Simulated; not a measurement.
The polonium ion Po⁶⁸⁺; electrons: [Ne] 3s2 3p3 4d1 (open shells shared over both j by 2j + 1). Computed with the in-house radial solver: Dirac Kohn-Sham, PBE, spin-unpolarised, spherical densities, finite nucleus.

```
Z 84
configuration [Ne] 3s2 3p3 4d1
relativity Dirac
functional pbe,pbe
spin unpolarised
j_filling average
nucleus finite rms 5.5628 fm
c 137.035999084
```

Wanted: the large and small radial components of the 4d3/2 spinor.

The spinor has κ = 2: the large component has l = 2 and 1 radial node (r = 0.157 bohr), the small one has l = 1. The small component carries 0.45 % of the norm; ⟨r⟩ = 0.283 bohr and the eigenvalue is −4272 eV.

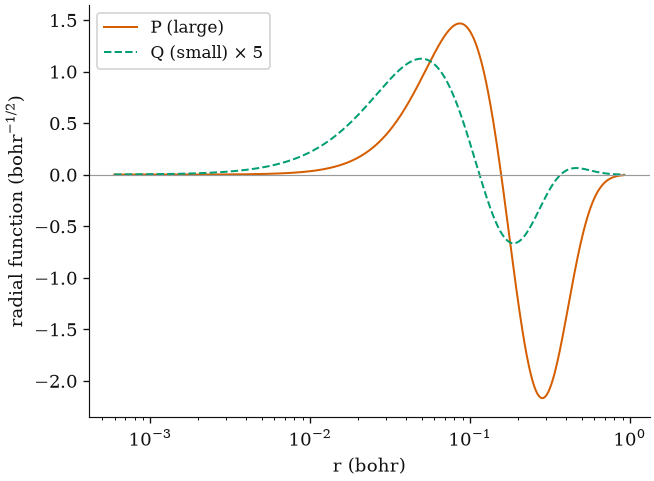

Time and hardware: the run behind this took 0.04 s of wall time on one thread (processor not recorded).
